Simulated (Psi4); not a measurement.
## Property calculation, with input and output: CH$_{2}$F$_{2}$N (part 1 of 2)

CH$_{2}$F$_{2}$N, multiplicity 2, computed with CASSCF/pcseg-0, ROHF (Psi4 1.11).

The geometry comes from this level: GFN2-xTB.

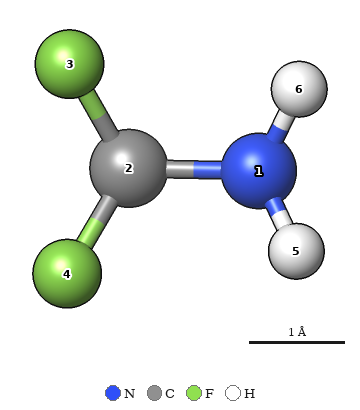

**Figure 1.** The input geometry (ball-and-stick view, seen on its broad side; atoms are numbered from 1 in the order of the input). Bond lengths as drawn: C–F 1.35 Å, C–N 1.37 Å and H–N 1.01 Å.

### Input file (ch2f2n.json)
```
{
 "schema_name": "qcschema_input",
 "schema_version": 1,
 "molecule": {
  "schema_name": "qcschema_molecule",
  "schema_version": 2,
  "symbols": ["N", "C", "F", "F", "H", "H"],
  "geometry": [-0.10520105, 1.44603733, 0.30664586, -0.81269562, -1.03165818, -0.01456979, 0.3008444, -2.7282543, 1.54220549, -0.72607057, -1.8981921, -2.41312357, 0.39285516, 2.39936636, -1.27291952, 0.95026768, 1.81271979, 1.85178042],
  "molecular_charge": 0,
  "molecular_multiplicity": 2,
  "fix_symmetry": "c1",
  "fix_com": true,
  "fix_orientation": true
 },
 "driver": "energy",
 "model": {
  "method": "casscf",
  "basis": "pcseg-0"
 },
 "keywords": {
  "reference": "rohf",
  "scf_type": "pk",
  "restricted_docc": [13],
  "mcscf_type": "conv",
  "mcscf_algorithm": "ah",
  "mcscf_maxiter": 40,
  "active": [6],
  "num_roots": 2,
  "avg_states": [0, 1],
  "nat_orbs": true,
  "mcscf_r_convergence": 0.0001,
  "mcscf_e_convergence": 1e-07,
  "scf_properties": ["MULTIPOLE(3)", "MAYER_INDICES", "WIBERG_LOWDIN_INDICES", "MBIS_CHARGES"]
 }
}
```

Command:
```bash
psi4 --qcschema ch2f2n.json -n 1 --memory 1600MB
```

### Log
```
Psi4 1.11 release

   => Loading Basis Set <=

    Name: PCSEG-0
    Role: ORBITAL
    Keyword: BASIS

         ---------------------------------------------------------
                                   SCF
                             ROHF Reference
                        1 Threads,   1525 MiB Core
         ---------------------------------------------------------

  ==> Geometry <==

    Molecular point group: c1
    Full point group: C1

    Geometry (in Bohr), charge = 0, multiplicity = 2:

       Center              X                  Y                   Z               Mass
    ------------   -----------------  -----------------  -----------------  -----------------
         N           -0.105201050000     1.446037330000     0.306645860000    14.003074004430
         C           -0.812695620000    -1.031658180000    -0.014569790000    12.000000000000
         F            0.300844400000    -2.728254300000     1.542205490000    18.998403162730
         F           -0.726070570000    -1.898192100000    -2.413123570000    18.998403162730
         H            0.392855160000     2.399366360000    -1.272919520000     1.007825032230
         H            0.950267680000     1.812719790000     1.851780420000     1.007825032230

  Running in c1 symmetry.

  Rotational constants: A =      0.33803  B =      0.21992  C =      0.13793 [cm^-1]
  Rotational constants: A =  10133.99422  B =   6592.98429  C =   4135.02569 [MHz]
  Nuclear repulsion =  124.503114725251791

  Charge       = 0
  Multiplicity = 2
  Electrons    = 33
  Nalpha       = 17
  Nbeta        = 16

  ==> Algorithm <==

  SCF Algorithm Type is PK.
  DIIS enabled.
  MOM disabled.
  Fractional occupation disabled.
  Guess Type is SAD.
  Energy threshold   = 1.00e-08
  Density threshold  = 1.00e-08
  Integral threshold = 1.00e-12

  ==> Primary Basis <==

  Basis Set: PCSEG-0
    Blend: PCSEG-0
    Number of shells: 24
    Number of basis functions: 40
    Number of Cartesian functions: 40
    Spherical Harmonics?: true
    Max angular momentum: 1

  ==> Integral Setup <==

  Using in-core PK algorithm.
   Calculation information:
      Number of atoms:                   6
      Number of AO shells:              24
      Number of primitives:             42
      Number of atomic orbitals:        40
      Number of basis functions:        40

      Integral cutoff                 1.00e-12
      Number of threads:                 1

  Performing in-core PK
  Using 673220 doubles for integral storage.
  We computed 42459 shell quartets total.
  Whereas there are 45150 unique shell quartets.

  ==> DiskJK: Disk-Based J/K Matrices <==

    J tasked:                  Yes
    K tasked:                  Yes
    wK tasked:                  No
    Memory [MiB]:             1144
    Schwarz Cutoff:          1E-12

  Minimum eigenvalue in the overlap matrix is 1.4611280115E-02.
  Reciprocal condition number of the overlap matrix is 3.4652482660E-03.
    Using symmetric orthogonalization.

  ==> Pre-Iterations <==

  SCF Guess: Superposition of Atomic Densities via on-the-fly atomic UHF (no occupation information).

   -------------------------
    Irrep   Nso     Nmo
   -------------------------
     A         40      40
   -------------------------
    Total      40      40
   -------------------------

  ==> Iterations <==

                        Total Energy        Delta E     RMS |[F,P]|

   @ROHF iter SAD:  -290.83558333391619   -2.90836e+02   0.00000e+00
   @ROHF iter   1:  -291.34359838308029   -5.08015e-01   7.91693e-03 DIIS
   @ROHF iter   2:  -291.40932561102619   -6.57272e-02   4.53636e-03 DIIS
   @ROHF iter   3:  -291.43326973590138   -2.39441e-02   7.35143e-04 DIIS
   @ROHF iter   4:  -291.43461380258680   -1.34407e-03   1.21331e-04 DIIS
   @ROHF iter   5:  -291.43466687192495   -5.30693e-05   3.65725e-05 DIIS
   @ROHF iter   6:  -291.43466963174575   -2.75982e-06   1.30077e-05 DIIS
   @ROHF iter   7:  -291.43466996310713   -3.31361e-07   2.10232e-06 DIIS
   @ROHF iter   8:  -291.43466997410235   -1.09952e-08   6.16112e-07 DIIS
   @ROHF iter   9:  -291.43466997516038   -1.05803e-09   1.07873e-07 DIIS
   @ROHF iter  10:  -291.43466997520915   -4.87717e-11   2.34459e-08 DIIS
   @ROHF iter  11:  -291.43466997521119   -2.04636e-12   1.05190e-08 DIIS
   @ROHF iter  12:  -291.43466997521153   -3.41061e-13   2.51301e-09 DIIS
  Energy and wave function converged.

  ==> Post-Iterations <==

    Orbital Energies [Eh]
    ---------------------

    Doubly Occupied:

       1A    -26.329219     2A    -26.326619     3A    -15.598219
       4A    -11.443416     5A     -1.677449     6A     -1.611194
       7A     -1.248041     8A     -0.895211     9A     -0.786945
      10A     -0.777709    11A     -0.737167    12A     -0.692324
      13A     -0.661927    14A     -0.650118    15A     -0.639385
      16A     -0.492873

    Singly Occupied:

      17A     -0.116073

    Virtual:

      18A      0.194073    19A      0.244143    20A      0.392050
      21A      0.398006    22A      0.553712    23A      0.611668
      24A      0.944291    25A      0.953321    26A      0.976938
      27A      0.996630    28A      1.121896    29A      1.218673
      30A      1.463425    31A      1.632992    32A      1.662046
      33A      1.783742    34A      1.842569    35A      2.190623
      36A      2.236521    37A      2.342300    38A      2.402386
      39A      2.649636    40A      2.655281

    Final Occupation by Irrep:
              A
    DOCC [    16 ]
    SOCC [     1 ]
    NA   [    17 ]
    NB   [    16 ]

  @ROHF Final Energy:  -291.43466997521153

   => Energetics <=

    Nuclear Repulsion Energy =            124.5031147252517911
    One-Electron Energy =                -650.3324373736077177
    Two-Electron Energy =                 234.3946526731443782
    Total Energy =                       -291.4346699752115910

Computation Completed

Properties will be evaluated at   0.000000,   0.000000,   0.000000 [a0]

Properties computed using the SCF density matrix

 Multipole Moments:

 ------------------------------------------------------------------------------------
     Multipole            Electronic (a.u.)      Nuclear  (a.u.)        Total (a.u.)
 ------------------------------------------------------------------------------------

 L = 1.  Multiply by 2.5417464519 to convert [e a0] to [Debye]
 Dipole X            :          8.6120432           -8.0964938            0.5155494
 Dipole Y            :         34.4903116          -33.4936192            0.9966923
 Dipole Z            :          5.3068428           -5.2002995            0.1065433
 Magnitude           :                                                    1.1271816

 L = 2.  Multiply by 1.3450342976 to convert [e a0^2] to [Debye ang]
 Quadrupole XX       :        -27.1483306           10.6568321          -16.4914985
 Quadrupole XY       :        -10.1132623           11.6478170            1.5345547
 Quadrupole XZ       :        -21.0424270           21.0493997            0.0069727
 Quadrupole YY       :       -147.4442918          129.4845343          -17.9597576
 Quadrupole YZ       :         -7.2775399            6.8540846           -0.4234554
 Quadrupole ZZ       :        -96.5977100           79.5229785          -17.0747315
 Traceless XX        :         63.2484469          -62.5646162            0.6838307
 Traceless YY        :        -57.0475143           56.2630860           -0.7844284
 Traceless ZZ        :         -6.2009325            6.3015302            0.1005977

 L = 3.  Multiply by 0.7117614979 to convert [e a0^3] to [Debye ang^2]
 Octupole XXX        :         21.6856521           -5.5098668           16.1757853
 Octupole XXY        :         26.0182118          -13.1975853           12.8206265
 Octupole XXZ        :         10.5913830           -8.7513570            1.8400260
 Octupole XYY        :         12.2666590           -4.7369532            7.5297059
 Octupole XYZ        :         42.4132923          -39.7345420            2.6787503
 Octupole XZZ        :         35.2624120          -27.7876861            7.4747260
 Octupole YYY        :        257.8598670         -209.9742663           47.8856008
 Octupole YYZ        :        -29.5630186           28.2117276           -1.3512910
 Octupole YZZ        :        168.9654966         -146.8270129           22.1384837
 Octupole ZZZ        :         98.9403945          -88.9671521            9.9732425

 ------------------------------------------------------------------------------------

 Multipole Moments:

 ------------------------------------------------------------------------------------
     Multipole            Electronic (a.u.)      Nuclear  (a.u.)        Total (a.u.)
 ------------------------------------------------------------------------------------

 L = 1.  Multiply by 2.5417464519 to convert [e a0] to [Debye]
 Dipole X            :          8.6120432           -8.0964938            0.5155494
 Dipole Y            :         34.4903116          -33.4936192            0.9966923
 Dipole Z            :          5.3068428           -5.2002995            0.1065433
 Magnitude           :                                                    1.1271816

 ------------------------------------------------------------------------------------
  ==> Computing MBIS Charges <==

  Electron Count from Grid (Expected Number): 33.00000 (33.00000)
  Difference: -0.00000

  MBIS Charges: (a.u.)
   Center  Symbol  Z      Pop.       Charge
      1       N    7    7.955617   -0.955617
      2       C    6    5.201418    0.798582
      3       F    9    9.327165   -0.327165
      4       F    9    9.321222   -0.321222
      5       H    1    0.597753    0.402247
      6       H    1    0.596824    0.403176

  MBIS Dipoles: [e a0]
   Center  Symbol  Z        X           Y           Z
      1       N    7    0.092134   -0.086014   -0.035171
      2       C    6    0.265681   -0.017121   -0.075947
      3       F    9   -0.007512    0.061423   -0.057046
      4       F    9    0.024587    0.037119    0.075041
      5       H    1    0.002918    0.008146   -0.019997
      6       H    1    0.010257    0.000547    0.019174

  MBIS Quadrupoles: [e a0^2]
   Center  Symbol  Z      XX        XY        XZ        YY        YZ        ZZ
      1       N    7   -5.4564    0.0257    0.0732   -5.2869   -0.0284   -5.1462
      2       C    6   -3.4504   -0.0764    0.0766   -3.2289   -0.0050   -3.1221
      3       F    9   -3.6671   -0.0166    0.0106   -3.5732   -0.0387   -3.5848
      4       F    9   -3.6484   -0.0020    0.0335   -3.5962    0.0359   -3.5573
      5       H    1   -0.2735    0.0070    0.0014   -0.2647    0.0005   -0.2620
      6       H    1   -0.2701    0.0057    0.0047   -0.2612   -0.0032   -0.2627

  MBIS Octupoles: [e a0^3]
   Center  Symbol  Z      XXX       XXY       XXZ       XYY       XYZ       XZZ       YYY       YYZ       YZZ       ZZZ
      1       N    7    0.4049    0.1076   -0.1238    0.2986    0.0237   -0.1152    0.4711    0.0882   -0.1620   -0.0197
      2       C    6    1.0617    0.0085   -0.2612    0.0427    0.0423    0.1242   -0.3015   -0.1502    0.1458    0.0470
      3       F    9    0.2217   -0.0696    0.0404    0.0539   -0.0334    0.0600   -0.0955    0.0500   -0.0504    0.0648
      4       F    9    0.1170   -0.0156   -0.0708    0.0077    0.0082    0.0661   -0.0263   -0.0383   -0.0525   -0.2401
      5       H    1    0.0095    0.0055   -0.0190    0.0001    0.0022    0.0032    0.0196   -0.0124    0.0046   -0.0395
      6       H    1    0.0290   -0.0024    0.0147    0.0066   -0.0013    0.0035    0.0045    0.0137    0.0013    0.0398

  MBIS Radial Moments:
   Center  Symbol  Z      [a0^2]      [a0^3]      [a0^4]
      1       N    7   15.889508   34.517046   88.237400
      2       C    6    9.801407   22.472050   60.759507
      3       F    9   10.825017   17.712368   34.113496
      4       F    9   10.801906   17.660543   33.988754
      5       H    1    0.800172    1.287760    2.461500
      6       H    1    0.793981    1.273381    2.425369

  MBIS Valence Widths: [a0]
   Center  Symbol  Z     Width
      1       N    7    0.464079
      2       C    6    0.485676
      3       F    9    0.345181
      4       F    9    0.344946
      5       H    1    0.339778
      6       H    1    0.338773

  MBIS Valence Charges: (a.u.)
   Center  Symbol  Z     Charge
      1       N    7   -6.320044
      2       C    6   -3.497028
      3       F    9   -7.729758
      4       F    9   -7.724342
      5       H    1   -0.597753
      6       H    1   -0.596824

  Mayer Bond Indices:

  Total Bond Index:
  Irrep: 1 Size: 6 x 6

                 1                   2                   3                   4                   5

    1     0.00000000000000     0.99187268246025     0.00034181602520     0.00030038864257     0.82023339644925
    2     0.99187268246025     0.00000000000000     0.79507100094054     0.79618670084436     0.00790246661969
    3     0.00034181602520     0.79507100094054     0.00000000000000     0.01046442363944     0.00632762778741
    4     0.00030038864257     0.79618670084436     0.01046442363944     0.00000000000000     0.01164524174603
    5     0.82023339644925     0.00790246661969     0.00632762778741     0.01164524174603     0.00000000000000
    6     0.82235167914702     0.00521809065880     0.01103424046782     0.00763695228436    -0.00523081464659

                 6

    1     0.82235167914702
    2     0.00521809065880
    3     0.01103424046782
    4     0.00763695228436
    5    -0.00523081464659
    6     0.00000000000000

  Alpha Contribution:
  Irrep: 1 Size: 6 x 6

                 1                   2                   3                   4                   5

    1     0.00000000000000     0.40836855402950    -0.00313151000572    -0.00359755451462     0.41041626104626
    2     0.40836855402950     0.00000000000000     0.35538165481828     0.35899921684982     0.00668737231161
    3    -0.00313151000572     0.35538165481828     0.00000000000000     0.00319577240353     0.00269010581295
    4    -0.00359755451462     0.35899921684982     0.00319577240353     0.00000000000000     0.00678919879025
    5     0.41041626104626     0.00668737231161     0.00269010581295     0.00678919879025     0.00000000000000
    6     0.41137918331266     0.00463688162764     0.00624135377510     0.00344407046194    -0.00270055682353

                 6

    1     0.41137918331266
    2     0.00463688162764
    3     0.00624135377510
    4     0.00344407046194
    5    -0.00270055682353
    6     0.00000000000000

  Beta Contribution:
  Irrep: 1 Size: 6 x 6

                 1                   2                   3                   4                   5

    1     0.00000000000000     0.58350412843075     0.00347332603092     0.00389794315719     0.40981713540299
    2     0.58350412843075     0.00000000000000     0.43968934612226     0.43718748399454     0.00121509430808
    3     0.00347332603092     0.43968934612226     0.00000000000000     0.00726865123591     0.00363752197447
    4     0.00389794315719     0.43718748399454     0.00726865123591     0.00000000000000     0.00485604295578
    5     0.40981713540299     0.00121509430808     0.00363752197447     0.00485604295578     0.00000000000000
    6     0.41097249583436     0.00058120903117     0.00479288669272     0.00419288182242    -0.00253025782306

                 6
```

Time and hardware: the Psi4 run behind this (6 atoms in its input) took 10 s (wall time) on one thread of AMD EPYC 9R45 (Zen 5). The host was shared with other jobs, which can slow a run.
